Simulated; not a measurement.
# Si3GeO8: the cost of one run

Method: DFT PBE, scalar-relativistic, plane waves, PAW, unless a step names another level.

2 further runs of the same task are left out: 1 that didn't finish, 1 set aside as unsound or not needed. Runs told in other sessions of the task aren't counted.

## Step 1: The system as given

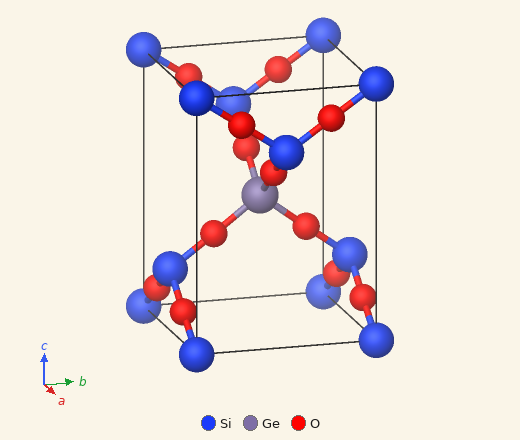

Start, viewed slightly off an axis; silicon blue, germanium purple, oxygen red. Atoms on the faces are drawn again on the opposite ones.

Structure file:

```cif
data_structure
_symmetry_space_group_name_H-M 'P 1'
_symmetry_Int_Tables_number 1
_cell_length_a 5.3609
_cell_length_b 5.3609
_cell_length_c 7.6176
_cell_angle_alpha 90.000
_cell_angle_beta 90.000
_cell_angle_gamma 90.000
_cell_volume 218.93
loop_
_atom_site_label
_atom_site_type_symbol
_atom_site_fract_x
_atom_site_fract_y
_atom_site_fract_z
_atom_site_occupancy
Si1 Si 0.00000 0.00000 0.00000 1
Si2 Si 0.50000 0.00000 0.23953 1
Si3 Si 0.00000 0.50000 0.76047 1
Ge1 Ge 0.50000 0.50000 0.50000 1
O1 O 0.74946 0.00000 0.11922 1
O2 O 0.24325 0.50000 0.63636 1
O3 O 0.50000 0.24325 0.36364 1
O4 O 0.00000 0.74946 0.88078 1
O5 O 0.50000 0.75675 0.36364 1
O6 O 0.00000 0.25054 0.88078 1
O7 O 0.25054 0.00000 0.11922 1
O8 O 0.75675 0.50000 0.63636 1
```

It is the end of an earlier relaxation with the same method, from a generated guess; it needn't be the stable form of this composition. At a tolerance of 0.02 Å it has space group P-4m2 (No. 115); it has 18.24 Å³/atom, an uncorrected energy of -2.44 eV/atom over the elements and, on its mesh, gap 4.61 eV.

## Step 2: Band edges anywhere in the zone

The input, input.yaml:

```yaml
crystal:
  lattice:
    - [5.3609461, 0.0, 0.0]
    - [0.0, 5.3609461, 0.0]
    - [0.0, 0.0, 7.6175512]
  atoms:
    - { symbol: Si, position: [0.0, 0.0, 0.0] }
    - { symbol: Si, position: [0.5, 0.0, 0.239531] }
    - { symbol: Si, position: [0.0, 0.5, 0.760469] }
    - { symbol: Ge, position: [0.5, 0.5, 0.5] }
    - { symbol: O, position: [0.749464, 0.0, 0.119217] }
    - { symbol: O, position: [0.243252, 0.5, 0.63636] }
    - { symbol: O, position: [0.5, 0.243252, 0.36364] }
    - { symbol: O, position: [0.0, 0.749464, 0.880783] }
    - { symbol: O, position: [0.5, 0.756748, 0.36364] }
    - { symbol: O, position: [0.0, 0.250536, 0.880783] }
    - { symbol: O, position: [0.250536, 0.0, 0.119217] }
    - { symbol: O, position: [0.756748, 0.5, 0.63636] }
basis:
  ecutwfc: 420
kpoints:
  mp_grid: { grid: [4, 4, 4] }
  band_path: { path: [VBM, CBM], npoints: 2 }
hamiltonian:
  xc: pbe
scf:
  occupations: { method: gaussian, width: 0.02 }
output:
  forces: false
  stress: false
  eigenvalues: true
checkpoint:
  read: start.run
  write: ck
  compress: false
  write_wavefunctions: false
  write_every: 100000
```

Started as:

```console
$ dft run input.yaml --threads 4 --pin off --max-ram 8192MiB --backend cpu --events-out ev --progress --plain --runs-dir out
```

Q: Estimate wall time and peak memory on 4 threads of AMD EPYC 9R45 (Zen 5), shared host.

About 7 s, with a peak of 0.7 GiB.
